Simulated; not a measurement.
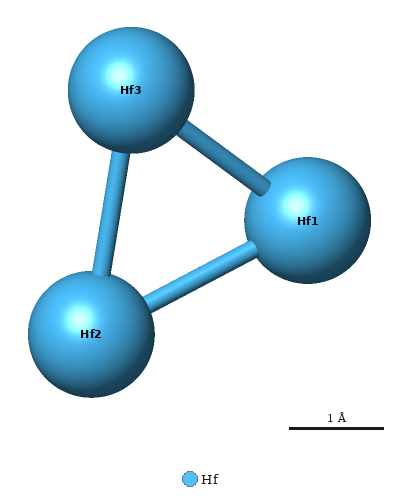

The structure as given in the input (ball-and-stick view, seen at a tilt; atoms are numbered from 1 in the order of the input). Sticks mark near contacts. Bond lengths as drawn: Hf–Hf 2.70 Å.

## What a change does: geometry relaxation on Hf3

System: Hf3, multiplicity 3.
Method of run A: UKS PBE-D4/def2-TZVP.

The geometry: PBE-D4/def2-TZVP start. Text and figures count atoms from 1; the logs count them from 0 in places.

**The input, run A**
```yaml
crystal:
  periodic: [false, false, false]
  atoms:
    - {symbol: Hf, position_ang: [-1.434491, 0.337926, -0.516190]}
    - {symbol: Hf, position_ang: [0.507218, -1.476793, -0.014430]}
    - {symbol: Hf, position_ang: [0.927263, 1.138868, 0.530620]}
basis:
  gaussian: {orbitals: def2-TZVP}
magnetization: {spin_polarized: true, initial_magnetization: 2}
hamiltonian: {xc: pbe, dispersion: d4}
scf: {lower_state_search: "off"}
output: {orbitals: {seedname: orbitals}}
relax: {f_tol: 0.02, max_steps: 100}
```

Launched with:
```bash
dft run in.yaml --threads 4 --pin off --events-out ev --progress --plain --max-ram 3916MiB
```

Hardware: 4 threads of Arm Neoverse V2, 23 GiB of memory available, shared host.

**Output (run A)**
```
Functional definition: PBE
  parameter kappa = 0.804
  parameter beta = 0.06672455060314922
  exchange = pbe_x(kappa = kappa, mu = beta*pi^2/3)
  correlation = pbe_c(beta = beta)
these checks for a lower state are left out or cut short: stability, starts, cluster_reference, orbital_swaps, neighbouring_geometries, increment
1035 factors; their error is unknown
mean field evaluation 1: about -3898.4746 eV, gradient 5.0e1 eV
mean field evaluation 2: about -3776.8433 eV, gradient 1.2e2 eV
mean field evaluation 4: about -3897.8458 eV, gradient 5.3e1 eV
mean field evaluation 8: about -3914.9249 eV, gradient 3.0e0 eV
mean field evaluation 16: about -3914.9744 eV, gradient 8.6e-4 eV
mean field -3914.97439045 eV, -143.8726551840 hartree, gradient 8.1e-6 eV, S^2 2.037242; 0 other end points of the search recorded, 0 dependent functions left out
the calculation of the forces begins
reference -3914.97442246 eV, -143.8726563605 hartree; 19, 17 occupied and 101, 103 virtual orbitals, 1035 factors
relax step   1: F+E_penalty+E_count = -3915.11500076 eV  Δ(F+E_penalty+E_count) = +0.000e0 eV  max|allowed force component| = 2.415e-1 eV/Å  Δτ_max = 0.0000 Å  (25 SCF iters, accepted)
these checks for a lower state are left out or cut short: stability, starts, cluster_reference, orbital_swaps, neighbouring_geometries, increment
1035 factors; their error is unknown
mean field evaluation 32: about -3914.9827 eV, gradient 1.5e-1 eV
mean field -3914.97145513 eV, -143.8725473132 hartree, gradient 2.0e-6 eV, S^2 2.038699; 0 other end points of the search recorded, 0 dependent functions left out
the calculation of the forces begins
reference -3914.97148731 eV, -143.8725484957 hartree; 19, 17 occupied and 101, 103 virtual orbitals, 1035 factors
relax step   2: F+E_penalty+E_count = -3915.11195391 eV  Δ(F+E_penalty+E_count) = +3.047e-3 eV  max|allowed force component| = 3.107e-1 eV/Å  Δτ_max = 0.0236 Å  (28 SCF iters, rejected (line search))
these checks for a lower state are left out or cut short: stability, starts, cluster_reference, orbital_swaps, neighbouring_geometries, increment
1035 factors; their error is unknown
mean field -3914.97820545 eV, -143.8727953828 hartree, gradient 8.3e-7 eV, S^2 2.037828; 0 other end points of the search recorded, 0 dependent functions left out
the calculation of the forces begins
reference -3914.97823754 eV, -143.8727965619 hartree; 19, 17 occupied and 101, 103 virtual orbitals, 1035 factors
relax step   3: F+E_penalty+E_count = -3915.11876814 eV  Δ(F+E_penalty+E_count) = -3.767e-3 eV  max|allowed force component| = 9.032e-3 eV/Å  Δτ_max = 0.0103 Å  (27 SCF iters, accepted)
Total energy: -3915.11880023 eV, -143.8779621454 hartree
Atom 0 at    -1.443976     0.340160    -0.519603 Å, force     0.008768    -0.002066     0.003155 eV/Å
Atom 1 at     0.510571    -1.486559    -0.014526 Å, force    -0.003100     0.009032     0.000089 eV/Å
Atom 2 at     0.933394     1.146400     0.534129 Å, force    -0.005669    -0.006966    -0.003244 eV/Å
Dipole moment:    -0.000000     0.000000    -0.000000 e Å
Checks for a lower state left out: stability, starts, cluster_reference, orbital_swaps, neighbouring_geometries, increment
```

For run B the input was changed thus:
```diff
-magnetization: {spin_polarized: true, initial_magnetization: 2}
+magnetization: {spin_polarized: true, initial_magnetization: 4}
```

Predict how the results change.

With the same method and basis, run B lies 10.2 kcal/mol higher. The HOMO goes from −3.24 to −3.35 eV. The LUMO goes from −2.93 to −3.39 eV. Where the LUMO lies below the HOMO, the two belong to different spins, or the levels aren't filled from the bottom. On the same kind of shared host run B took about 1.7 times as long.

**Output, shortened to warnings, some set-up lines, iterations and results (run B)**
```
[...]
mean field evaluation 1: about -3897.6399 eV, gradient 5.0e1 eV
mean field evaluation 2: about -3780.8766 eV, gradient 1.2e2 eV
mean field evaluation 4: about -3829.4815 eV, gradient 1.1e2 eV
mean field evaluation 8: about -3914.1331 eV, gradient 5.8e0 eV
mean field evaluation 16: about -3914.3580 eV, gradient 3.1e-2 eV
mean field evaluation 32: about -3914.4988 eV, gradient 5.5e-5 eV
relax step   1: F+E_penalty+E_count = -3914.63940167 eV  Δ(F+E_penalty+E_count) = +0.000e0 eV  max|allowed force component| = 7.443e-1 eV/Å  Δτ_max = 0.0000 Å  (94 SCF iters, …
relax step   2: F+E_penalty+E_count = -3914.62296025 eV  Δ(F+E_penalty+E_count) = +1.644e-2 eV  max|allowed force component| = 7.808e-1 eV/Å  Δτ_max = 0.0728 Å  (31 SCF …
relax step   3: F+E_penalty+E_count = -3914.67532700 eV  Δ(F+E_penalty+E_count) = -3.593e-2 eV  max|allowed force component| = 7.953e-2 eV/Å  Δτ_max = 0.0355 Å  (33 SCF …
relax step   4: F+E_penalty+E_count = -3914.67578078 eV  Δ(F+E_penalty+E_count) = -4.538e-4 eV  max|allowed force component| = 1.701e-2 eV/Å  Δτ_max = 0.0045 Å  (27 SCF …
Total energy: -3914.67581303 eV, -143.8616826664 hartree
Atom 0 at    -1.462945     0.344629    -0.526429 Å, force    -0.016511     0.003889    -0.005941 eV/Å
Atom 1 at     0.517279    -1.506086    -0.014716 Å, force     0.005837    -0.017006    -0.000168 eV/Å
Atom 2 at     0.945656     1.161458     0.541145 Å, force     0.010674     0.013117     0.006109 eV/Å
Dipole moment:     0.000000    -0.000000     0.000000 e Å
Checks for a lower state left out: stability, starts, cluster_reference, orbital_swaps, neighbouring_geometries, increment
```

**The two runs side by side**

| quantity | run A | run B |
| --- | --- | --- |
| outcome | converged | converged |
| total energy (hartree) | −143.877962 | −143.861683 |
| HOMO (eV) | −3.24 | −3.35 |
| LUMO (eV) | −2.93 | −3.39 |
| dipole moment (D) | 0.00 | 0.00 |
| ⟨S²⟩ | 2.038 | 6.058 |
| largest force (eV/Å) | 0.010 | 0.018 |
| basis functions | 120 | 120 |
| wall time (shared host) | 5 s | 8.5 s |
